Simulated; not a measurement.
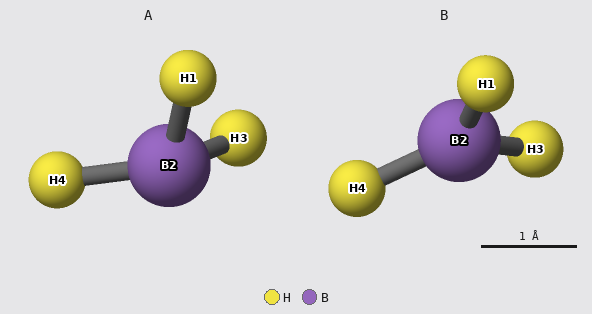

Two geometries of BH3, drawn at one scale. One is the start of a relaxation, the other its converged end. The picture is a ball-and-stick view, seen from a free direction.

Computed with RKS PBE0-D4/def2-TZVP. Set-up: force threshold 0.005 eV/Å; at most 200 steps.

**Which of the two is the end point?**

Structure B is the relaxed one. B2 moves most after the best rigid fit: 0.28 Å. Largest moves by element: B 0.28 Å, H 0.12 Å. Near-neighbour distances that change, for instance: H1–B2 1.267 → 1.193 Å, B2–H3 1.205 → 1.193 Å, B2–H4 1.198 → 1.193 Å. Bond angles that change, for instance: H1–B2–H3 104.0° → 120.0°, H1–B2–H4 109.8° → 120.0°. Over 4 geometry steps the energy falls by 0.827 eV. Largest force component: 4.1 eV/Å at the start, 0.00012 eV/Å at the end.

Cost: the PBE0-D4/def2-TZVP relaxation behind this (4 atoms in its input) took 0.85 s of wall time on 2 threads (processor not recorded). The program was a development build.
